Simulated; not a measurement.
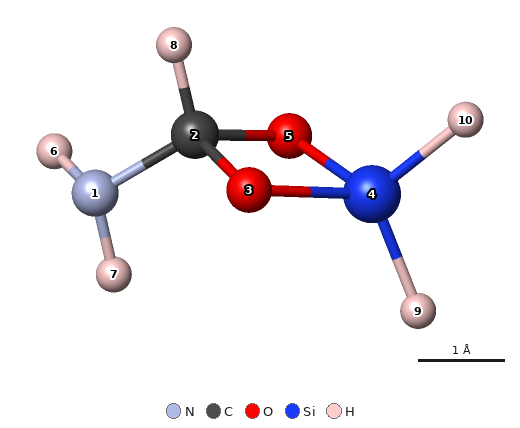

*The input geometry (ball-and-stick view, seen at a tilt; atoms are numbered from 1 in the order of the input).*

Bond lengths as drawn: C–H 1.10 Å, C–N 1.40 Å, C–O 1.43 to 1.47 Å, H–N 1.01 to 1.02 Å, H–Si 1.49 Å and O–Si 1.67 to 1.68 Å.

## CH5NO2Si: nudged elastic band

System: CH5NO2Si, SMILES NC1O[SiH2]O1.
Method: RKS PBE0-D4/6-31G*.

It belongs to a series of runs on one base structure; here: band between the two ends. Figures and captions count atoms from 1; the log counts them from 0 in places.

The input
```yaml
crystal:
  periodic: [false, false, false]
  atoms:
    - { symbol: "N", position_ang: [-0.699868, 0.941612, 1.297682] }
    - { symbol: C, position_ang: [0.313569, 0.497874, 0.436454] }
    - { symbol: O, position_ang: [0.567883, -0.894768, 0.610915] }
    - { symbol: Si, position_ang: [0.336601, -1.111396, -1.041303] }
    - { symbol: O, position_ang: [-0.010333, 0.524616, -0.992224] }
    - { symbol: H, position_ang: [-0.843219, 1.941785, 1.208727] }
    - { symbol: H, position_ang: [-1.573436, 0.459, 1.108397] }
    - { symbol: H, position_ang: [1.218112, 1.095261, 0.595489] }
    - { symbol: H, position_ang: [-0.782661, -2.015387, -1.419545] }
    - { symbol: H, position_ang: [1.556452, -1.489796, -1.801493] }
basis:
  gaussian: { orbitals: "6-31G*" }
hamiltonian:
  xc: pbe0
  dispersion: d4
neb:
  order_check: false
  images: 5
  f_tol: 0.03
  max_iterations: 58
  initial_path: idpp
  final_atoms:
    - { symbol: "N", position_ang: [-0.81372197, 1.21328706, 0.96033611] }
    - { symbol: C, position_ang: [0.26138056, 0.62072968, 0.28331501] }
    - { symbol: O, position_ang: [0.53494983, -0.77749398, 0.62641653] }
    - { symbol: Si, position_ang: [0.35258471, -1.14915521, -0.99467796] }
    - { symbol: O, position_ang: [-0.01329971, 0.48880256, -1.109945] }
    - { symbol: H, position_ang: [-0.59533495, 1.35381937, 1.94078561] }
    - { symbol: H, position_ang: [-1.65100691, 0.64379712, 0.88024812] }
    - { symbol: H, position_ang: [1.17258855, 1.20245392, 0.46053644] }
    - { symbol: H, position_ang: [-0.75524507, -2.07971523, -1.34075032] }
    - { symbol: H, position_ang: [1.59020495, -1.56772431, -1.70316553] }
```

Hardware: 1 thread of Arm Neoverse V1, 24 GiB of memory available, shared host.

Command:
```bash
dft run input.yaml --threads 1 --pin off --max-ram 2048MiB --backend cpu --events-out ev --progress --plain --runs-dir out
```

Output
```
Engine: dft, aarch64-unknown-linux-gnu
Functional definition: PBE0
  parameter a = 0.25
  parameter kappa = 0.804
  parameter beta = 0.06672455060314922
  exchange = (1 - a)*pbe_x(kappa = kappa, mu = beta*pi^2/3) + a*exact_x
  correlation = pbe_c(beta = beta)
945 factors; integrals over basis functions are off by at most 4.5e-4 eV
mean field evaluation 1: about -14563.1053 eV, gradient 6.2e1 eV
mean field evaluation 2: about -14556.4874 eV, gradient 8.6e1 eV
mean field evaluation 4: about -14569.9169 eV, gradient 3.0e0 eV
mean field evaluation 8: about -14569.9590 eV, gradient 1.1e-1 eV
mean field evaluation 16: about -14569.9591 eV, gradient 2.7e-5 eV
mean field -14569.95905442 eV, -535.4361193771 hartree, gradient 2.7e-5 eV, S^2 0.000000; 0 other end points of the search recorded, 0 dependent functions left out
the calculation of the forces begins
reference -14569.95907866 eV, -535.4361202678 hartree; 24, 24 occupied and 65, 65 virtual orbitals, 945 factors
945 factors; integrals over basis functions are off by at most 4.4e-4 eV
mean field evaluation 32: about -14569.9591 eV, gradient 2.7e-5 eV
mean field -14569.95905785 eV, -535.4361195030 hartree, gradient 2.7e-5 eV, S^2 0.000000; 0 other end points of the search recorded, 0 dependent functions left out
[... from here on the field's lines of each further geometry are left out, up to the last ...]
NEB iter   1: max|band force component| = 1.049e0 eV/Å  barrier→ = 0.2164 eV  barrier← = 0.2164 eV  Δτ_max = 0.0605 Å  (182 SCF iters)
NEB iter   2: max|band force component| = 2.217e-1 eV/Å  barrier→ = 0.1389 eV  barrier← = 0.1389 eV  CI = image 3  Δτ_max = 0.0355 Å  (141 SCF iters)
NEB iter   3: max|band force component| = 9.996e-2 eV/Å  barrier→ = 0.1340 eV  barrier← = 0.1340 eV  CI = image 3  Δτ_max = 0.0237 Å  (145 SCF iters)
NEB iter   4: max|band force component| = 7.699e-2 eV/Å  barrier→ = 0.1326 eV  barrier← = 0.1326 eV  CI = image 3  Δτ_max = 0.0134 Å  (145 SCF iters)
the calculation of the forces begins
reference -14569.94784308 eV, -535.4357073678 hartree; 24, 24 occupied and 65, 65 virtual orbitals, 945 factors
945 factors; integrals over basis functions are off by at most 4.5e-4 eV
mean field -14569.82737359 eV, -535.4312801956 hartree, gradient 7.4e-6 eV, S^2 0.000000; 1 other end points of the search recorded, 0 dependent functions left out
the calculation of the forces begins
reference -14569.82739773 eV, -535.4312810828 hartree; 24, 24 occupied and 65, 65 virtual orbitals, 945 factors
NEB iter   5: max|band force component| = 2.507e-2 eV/Å  barrier→ = 0.1324 eV  barrier← = 0.1324 eV  CI = image 3  Δτ_max = 0.0000 Å  (259 SCF iters)
```

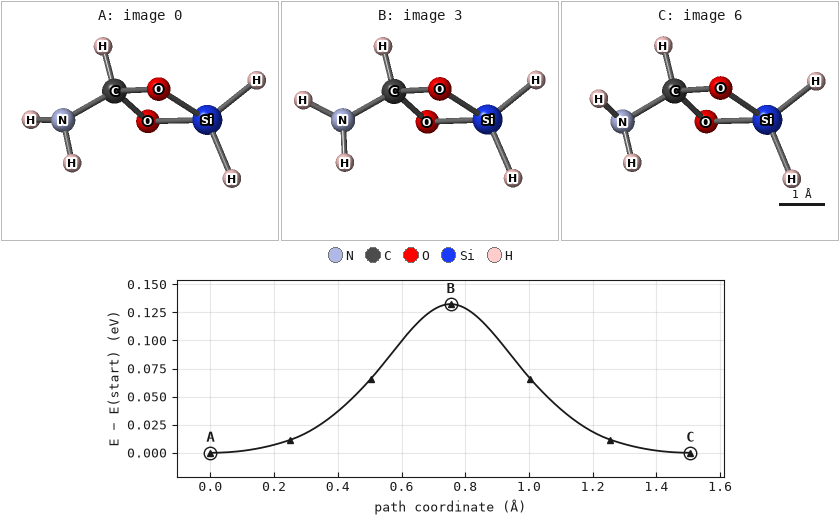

*Images of the last band (counted from 0; ball-and-stick, seen at a tilt) above the energy along the path; the line is a cubic interpolation that uses the forces.*

The highest image is number 3, 0.132 eV above the start and 0.132 eV above the end (the climbing image); start and end have the same energy. The path is 1.51 Å long. The band converged in 5 iterations.

```
Total energy: -14569.99380654 eV, -535.4373964937 hartree
Atom 0 at    -0.794664     1.060397     1.070837 Å, force     0.015843    -0.000320    -0.005601 eV/Å
Atom 1 at     0.246091     0.546161     0.331480 Å, force    -0.005680    -0.014621    -0.009066 eV/Å
Atom 2 at     0.552652    -0.846607     0.619795 Å, force    -0.000474     0.008315     0.005031 eV/Å
Atom 3 at     0.385946    -1.186193    -1.011550 Å, force    -0.005859    -0.003886    -0.001200 eV/Å
Atom 4 at    -0.031171     0.433674    -1.092348 Å, force     0.000186     0.006951     0.006668 eV/Å
Atom 5 at    -0.673179     1.876811     1.640072 Å, force    -0.003626    -0.000833     0.000578 eV/Å
Atom 6 at    -1.697749     0.618135     1.047666 Å, force    -0.002595    -0.000031     0.000921 eV/Å
Atom 7 at     1.138862     1.160772     0.486694 Å, force    -0.001314     0.000366     0.000731 eV/Å
Atom 8 at    -0.684420    -2.155923    -1.371737 Å, force     0.000524     0.000788     0.000449 eV/Å
Atom 9 at     1.640731    -1.558427    -1.717810 Å, force     0.002995     0.003273     0.001489 eV/Å
Dipole moment:    -0.126111     0.112660     0.127172 e Å
this run last wrote the band of iteration 5 to [file]
```

The last band as extended XYZ (Å, eV, eV/Å)
```
10
Properties=species:S:1:pos:R:3:forces:R:3 image=0 energy=-14570.12618
N    -0.6999    0.9416    1.2977    0.0001  -0.0023  -0.0010
C     0.3136    0.4979    0.4365   -0.0011   0.0044   0.0014
O     0.5679   -0.8948    0.6109    0.0001  -0.0007   0.0015
Si    0.3366   -1.1114   -1.0413   -0.0001  -0.0006  -0.0029
O    -0.0103    0.5246   -0.9922   -0.0001   0.0000   0.0005
H    -0.8432    1.9418    1.2087    0.0011   0.0007  -0.0003
H    -1.5734    0.4590    1.1084   -0.0008  -0.0005   0.0003
H     1.2181    1.0953    0.5955    0.0009  -0.0006  -0.0004
H    -0.7827   -2.0154   -1.4195    0.0000  -0.0003   0.0003
H     1.5565   -1.4898   -1.8015    0.0001   0.0000   0.0005
10
Properties=species:S:1:pos:R:3:forces:R:3 image=1 energy=-14570.11462
N    -0.7190    0.9410    1.2837    0.0223  -0.0077   0.0254
C     0.2847    0.4977    0.4150   -0.0074  -0.0112  -0.0044
O     0.5797   -0.8895    0.6097    0.0011  -0.0026   0.0138
Si    0.3525   -1.1401   -1.0348   -0.0134   0.0000  -0.0024
O    -0.0623    0.4832   -1.0065    0.0062   0.0200   0.0284
H    -0.7616    1.9507    1.3406   -0.0279   0.0141  -0.0800
H    -1.6295    0.5654    1.0396    0.0197  -0.0272   0.0066
H     1.1804    1.1133    0.5515    0.0144  -0.0135   0.0178
H    -0.7281   -2.0940   -1.4030   -0.0073   0.0120   0.0000
H     1.5862   -1.4789   -1.7927   -0.0077   0.0161  -0.0052
10
Properties=species:S:1:pos:R:3:forces:R:3 image=2 energy=-14570.06060
N    -0.7498    0.9662    1.2142    0.0718  -0.1248   0.1809
C     0.2603    0.5187    0.3723    0.0053  -0.0461   0.0358
O     0.5795   -0.8677    0.6069    0.0301  -0.0142   0.0031
Si    0.3729   -1.1667   -1.0275   -0.0165   0.0042  -0.0076
O    -0.0633    0.4531   -1.0509   -0.0357   0.0309   0.0667
H    -0.7068    1.9270    1.5120   -0.0621   0.0892  -0.2114
H    -1.6813    0.6304    1.0144    0.0155   0.0305  -0.0667
H     1.1484    1.1451    0.5073    0.0123  -0.0196   0.0280
H    -0.6964   -2.1369   -1.3878   -0.0057   0.0124  -0.0037
H     1.6196   -1.5204   -1.7578   -0.0151   0.0376  -0.0250
10
Properties=species:S:1:pos:R:3:forces:R:3 image=3 energy=-14569.99378
N    -0.7947    1.0604    1.0708    0.0158  -0.0003  -0.0056
C     0.2461    0.5462    0.3315   -0.0057  -0.0146  -0.0091
O     0.5527   -0.8466    0.6198   -0.0005   0.0083   0.0050
Si    0.3859   -1.1862   -1.0115   -0.0059  -0.0039  -0.0012
O    -0.0312    0.4337   -1.0923    0.0002   0.0070   0.0067
H    -0.6732    1.8768    1.6401   -0.0036  -0.0008   0.0006
H    -1.6977    0.6181    1.0477   -0.0026   0.0000   0.0009
H     1.1389    1.1608    0.4867   -0.0013   0.0004   0.0007
H    -0.6844   -2.1559   -1.3717    0.0005   0.0008   0.0004
H     1.6407   -1.5584   -1.7178    0.0030   0.0033   0.0015
10
Properties=species:S:1:pos:R:3:forces:R:3 image=4 energy=-14570.06040
N    -0.8429    1.1705    0.9409   -0.0499   0.1421  -0.1760
C     0.2334    0.5777    0.2934   -0.0240   0.0183  -0.0503
O     0.5141   -0.8130    0.6421   -0.0486   0.0589   0.0294
Si    0.3871   -1.1979   -0.9858   -0.0099  -0.0103   0.0117
O    -0.0092    0.4233   -1.1195    0.0205   0.0071  -0.0256
H    -0.6349    1.7693    1.7231    0.0597  -0.1781   0.1460
H    -1.6664    0.5975    1.0585    0.0499  -0.0449   0.0341
H     1.1340    1.1768    0.4649   -0.0068   0.0223  -0.0280
H    -0.6824   -2.1676   -1.3468    0.0004  -0.0009   0.0141
H     1.6503   -1.5879   -1.6676    0.0087  -0.0145   0.0446
10
Properties=species:S:1:pos:R:3:forces:R:3 image=5 energy=-14570.11452
N    -0.8524    1.2337    0.8922    0.0064   0.0270  -0.0211
C     0.2306    0.6162    0.2563   -0.0080  -0.0097  -0.0063
O     0.5058   -0.7631    0.6600   -0.0003   0.0341   0.0102
Si    0.3806   -1.2018   -0.9524   -0.0107  -0.0059   0.0054
O    -0.0167    0.4186   -1.1397   -0.0054   0.0115  -0.0055
H    -0.6050    1.6081    1.7996    0.0130  -0.0757   0.0397
H    -1.6516    0.6139    0.9753    0.0062   0.0028  -0.0336
H     1.1338    1.2153    0.4150    0.0010   0.0159  -0.0215
H    -0.6905   -2.1766   -1.2929   -0.0026   0.0018   0.0138
H     1.6484   -1.6155   -1.6102    0.0004  -0.0017   0.0188
10
Properties=species:S:1:pos:R:3:forces:R:3 image=6 energy=-14570.12618
N    -0.8211    1.2169    0.9493    0.0020   0.0017  -0.0061
C     0.2548    0.6296    0.2690    0.0035  -0.0064   0.0085
O     0.5552   -0.7578    0.6330   -0.0018   0.0032  -0.0023
Si    0.3584   -1.1610   -0.9788   -0.0015  -0.0057   0.0064
O    -0.0353    0.4686   -1.1181   -0.0025   0.0040  -0.0061
H    -0.5926    1.3783    1.9243   -0.0016  -0.0009   0.0016
H    -1.6500    0.6329    0.8901   -0.0011  -0.0011   0.0020
H     1.1587    1.2288    0.4242    0.0023   0.0045   0.0004
H    -0.7386   -2.1151   -1.2941    0.0003   0.0000  -0.0018
H     1.5935   -1.5724   -1.6958    0.0004   0.0006  -0.0026
```

Key numbers

```json
{"quantity": "outcome", "value": "converged"}
{"quantity": "highest image above the start", "value": "0.132 eV"}
{"quantity": "highest image above the end", "value": "0.132 eV"}
{"quantity": "wall time", "value": "2.3 min"}
{"quantity": "peak memory", "value": "0.18 GiB"}
```

Whether the highest image is a saddle point, and of what order, was not checked.
